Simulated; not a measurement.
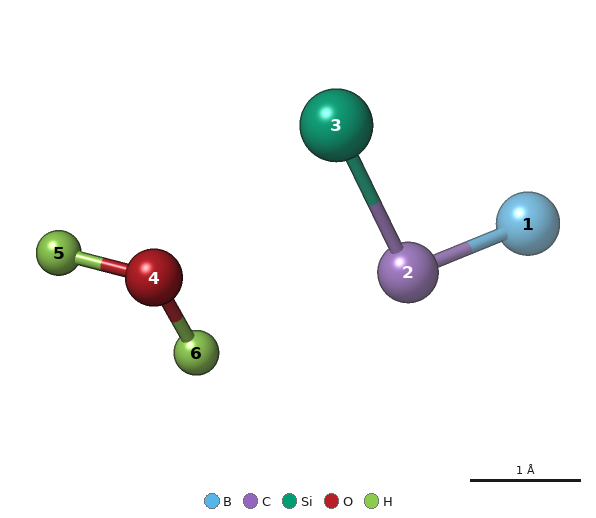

Orthographic view. Atoms fade into the background with distance from the viewer. The species is neutral and a spin doublet. Computed geometry: PBE-D4/def2-SVP optimisation. No frequency run is at hand to confirm it as a minimum.

List all interatomic distances (Å) as a matrix.

```
atom    B1    C2   Si3    O4    H5    H6
  B1  0.00                              
  C2  1.40  0.00                        
 Si3  2.56  1.75  0.00                  
  O4  4.16  2.80  2.27  0.00            
  H5  4.70  3.41  2.80  0.98  0.00      
  H6  3.68  2.29  2.44  0.99  1.57  0.00
```

The calculation behind this (6 atoms in its input) took 45 s of wall time on 2 threads of Intel Xeon at 2.5 GHz. The host was shared with other jobs. The program was a development build.
